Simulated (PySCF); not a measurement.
C₄H₁₅NOSi₃ (SMILES N[SiH2][SiH2]O[SiH]1CCCC1)

Input file:

```
{"job": {"kind": "nmr", "xc": "PBE0", "basis": "pcSseg-1"}, "charge": 0, "multiplicity": 1}
N      5.015538     0.447509     0.148998
Si     3.741936    -0.546277    -0.466189
Si     1.808389     0.538764     0.114000
O      0.642210    -0.470983    -0.421395
Si    -0.904696    -0.899413    -0.647359
C     -1.978670    -0.818764     0.920860
C     -3.258027    -0.119245     0.456450
C     -2.860533     0.993153    -0.511220
C     -1.951739     0.385423    -1.584646
H      5.967163     0.210500    -0.078789
H      4.974454     0.772018     1.101179
H      3.823903    -1.951511    -0.001296
H      4.054671    -0.615255    -1.902508
H      1.545602     1.849573    -0.501281
H      1.555428     0.742277     1.553489
H     -0.784485    -2.212514    -1.278606
H     -2.206628    -1.784448     1.367374
H     -1.489604    -0.219699     1.690712
H     -3.888173    -0.838641    -0.071923
H     -3.831379     0.276359     1.297551
H     -3.742083     1.465887    -0.949750
H     -2.308044     1.758364     0.038815
H     -2.563669    -0.100737    -2.344587
H     -1.373299     1.157424    -2.088856
```

Run with:

```sh
OMP_NUM_THREADS=1 python probes_run.py task.json out
```

Geometry: GFN2-xTB.

Computed with PBE0/pcSseg-1, SCF density, gas phase, non-relativistic in PySCF 2.14.0.

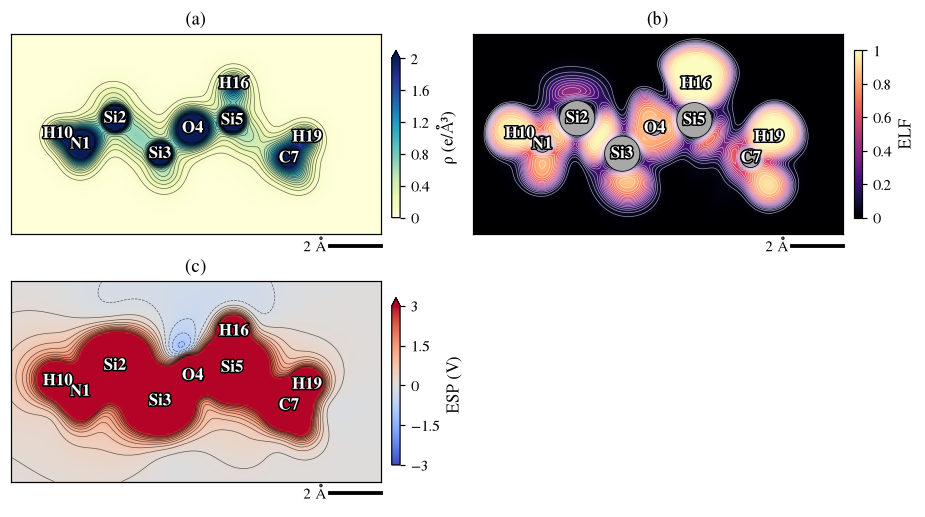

Figure 1. (a) total electron density; (b) ELF; (c) electrostatic potential on the plane of atoms Si2, N1 and H10. Grey discs cover the atomic cores in the ELF map.

Q: Interpret the plot.

A: Atoms in the plane: N, Si, O, C and H.
Si–O (1.62 Å): ρ is about 1.1 e/Å³ halfway; the ELF peaks at about 0.85 between the atoms; a short, strongly polar bond.
Si–N (1.73 Å): ρ is about 1.1 e/Å³ halfway; the ELF peaks at about 0.90 between the atoms: a shared but strongly polarised pair.
Si–Si (2.29 Å): ρ is about 0.72 e/Å³ halfway; the ELF peaks at about 1 between the atoms, as expected for a shared electron pair.
N–H (1.01 Å): ρ at the midpoint is about 2.8 e/Å³; the ELF climbs to about 1 towards the hydrogen, as it does in any bond to H: an ordinary covalent bond to hydrogen.
C–H (1.09 Å): ρ at the midpoint is about 2 e/Å³; the ELF climbs to about 1 towards the hydrogen: a covalent bond by its length.
The ELF also peaks beside O4, away from the bonds: lone-pair regions.
In this plane, outside the dense part of the molecule, the potential is most negative (−1.0 V) near O4.

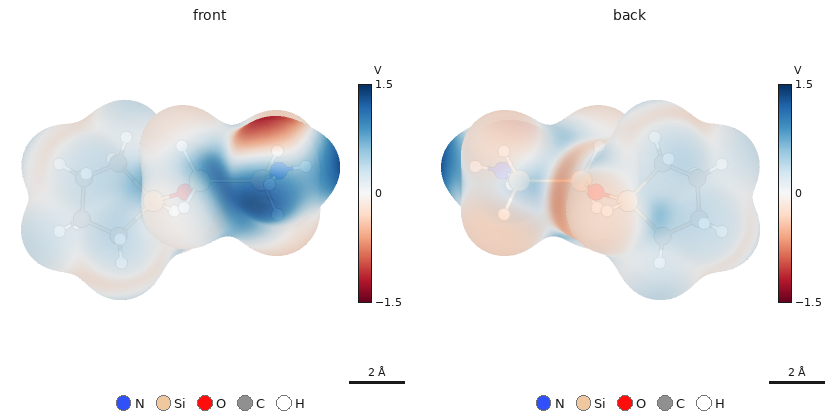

Figure 2. The electrostatic potential painted on the density surface at 0.001 e/bohr³, seen from the front and from behind; red is negative and blue positive.

Q: Describe the electrostatic potential map.

A: The most negative region (about −1.1 V) lies over N1, the most positive (about +1.3 V) over H10 and H11. N1 is a likely acceptor of a hydrogen bond.

Cost: the PBE0/pcSseg-1 NMR shielding run behind this (24 atoms in its input) took 2.5 min on one thread of Arm Neoverse V1, with a peak memory of 1.1 GiB. The host was shared, so the time is rough.
